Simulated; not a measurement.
# Calculations on C2H4O3Si

### Relaxation

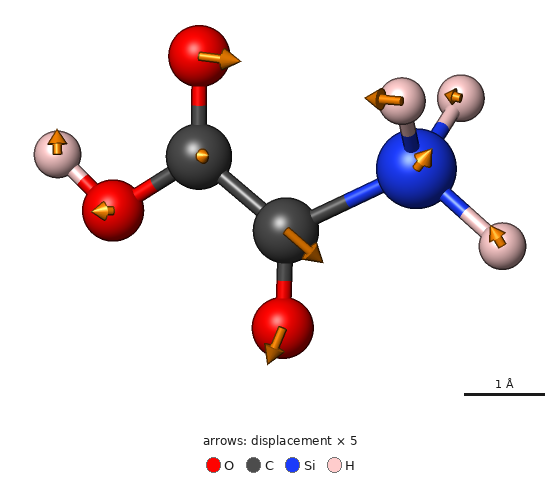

A relaxation of C₂H₄O₃Si. The starting structure is drawn; orange arrows show the displacements, magnified 5 times. The two geometries are superimposed by the best rigid fit.

A ball-and-stick model, seen at a tilt.

The run was meant to prepare an end point of a later path (torsion) calculation, from a guessed geometry; whether the relaxed structure still is that end point isn't judged here.

Computed with RKS r2SCANh-D4/STO-3G. Set-up: no spin polarisation; force threshold 0.015 eV/Å; at most 40 steps.

**Describe the change and its energy.**

The energy falls by 54.7 kJ/mol in 8 accepted moves (9 points after the start). Largest force component: 3.4 eV/Å at the start, 0.0034 eV/Å at the end. The line search rejected the trial step at point 2 of the run, counted from 0. The largest move after the best rigid fit is that of a C atom, 0.13 Å. By element the largest moves are C 0.13 Å, O 0.11 Å, H 0.11 Å, Si 0.07 Å. Near-neighbour distances that change, for instance: C–C 1.496 → 1.585 Å, C–O 1.340 → 1.412 Å, H–Si 1.510 → 1.443 Å, C–Si 1.887 → 1.918 Å. Bond angles that change, for instance: O–C–Si 117.7° → 127.6°, C–Si–H 115.2° → 109.3°, C–C–Si 117.2° → 111.8°.

Limits of the set-up: STO-3G is a minimal basis, so the numbers are rough.

### Relaxation

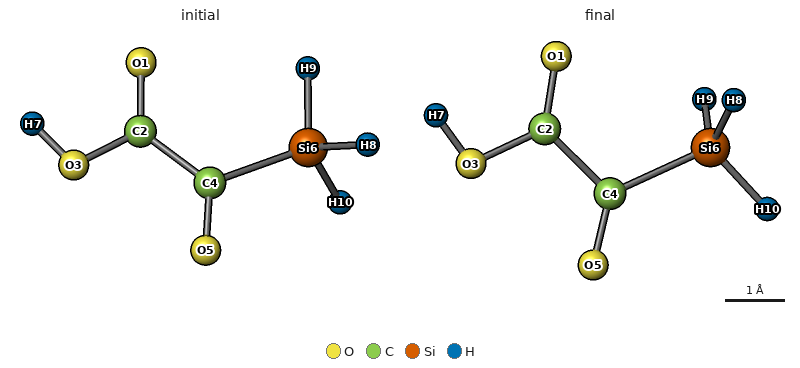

The structure of C$_{2}$H$_{4}$O$_{3}$Si before (left) and after (right) a relaxation, at one scale.

A ball-and-stick model, seen at a tilt.

The run was meant to prepare an end point of a later path (torsion) calculation, from a guessed geometry; whether the relaxed structure still is that end point isn't judged here.

Method: RKS r2SCANh-D4/STO-3G. (no spin polarisation; force threshold 0.015 eV/Å; at most 40 steps)

**Summarise the run.**

H8 moves most after the best rigid fit: 0.95 Å. By element the largest moves are H 0.95 Å, O 0.80 Å, C 0.39 Å, Si 0.10 Å. Among the contacts that change: C2–C4 1.496 → 1.585 Å, C2–O3 1.340 → 1.412 Å, Si6–H10 1.510 → 1.442 Å, Si6–H9 1.500 → 1.443 Å. Among the angles between lasting bonds that change: O5–C4–Si6 117.7° → 127.6°, C4–Si6–H9 115.2° → 109.0°, C2–C4–Si6 117.2° → 111.8°. Among other motions, groups turn about C4–Si6 by about 60°. The energy falls by 0.573 eV in 23 accepted moves (26 points after the start). The largest force component goes from 3.5 to 0.0028 eV/Å. The line search rejected the trial steps at points 9, 12, 19 of the run, counted from 0. The forces were under the threshold at step 7 (counted from 0), but the run went on from there.

Limits of the set-up: STO-3G is a minimal basis, so the numbers are rough.

### Path

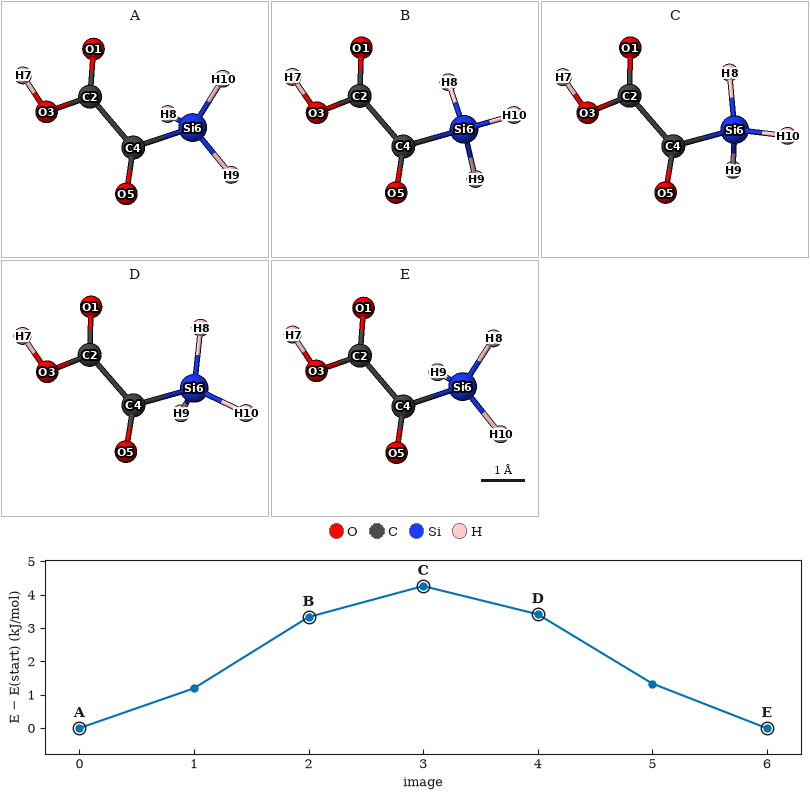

A search for the minimum-energy path of C2H4O3Si by the nudged elastic band. Images are numbered from 0 (start) to 6 (end). Frames A to E are images 0, 2, 3, 4, 6. The picture is a ball-and-stick view, seen at a tilt.

The calculation used RKS r2SCANh-D4/STO-3G. Settings: 5 movable images; climbing image; force threshold 0.03 eV/Å; iteration limit 60; starting path through a guess of the saddle point.

Read off the barrier and say what moves.

The two ends have the same energy, and the highest point, image 3, lies 4.26 kJ/mol above the start. The motion is a rotation about the C4–Si6 bond by about 120°. No bond forms or breaks between the ends. Among the angles between lasting bonds that change up to the highest image: C2–C4–Si6 111.8° → 115.3°, O1–C2–C4 125.0° → 127.1°. The band converged in 7 iterations. The largest component of the band force went from 5.7 to 0.023 eV/Å. The climbing image converged on the top of the path. Its vibrational analysis gives one imaginary mode (77i cm⁻¹), as a transition state must have.

Limits of the set-up: STO-3G is a minimal basis, so the numbers are rough.

Wall times: r2SCANh-D4/STO-3G relaxation (2 runs, 10 atoms), 45 s to 1.9 min each; r2SCANh-D4/STO-3G vibrational analysis, 2.6 min; r2SCANh-D4/STO-3G path search (10 atoms), 2.6 min. They ran on one thread of Arm Neoverse V1. Launch command: `dft run input.yaml --threads 1 --pin off --max-ram 2048MiB --backend cpu --events-out ev --progress --plain --runs-dir out`. Each time covers all that its run computed. The hosts were shared with other jobs. The program was a development build.
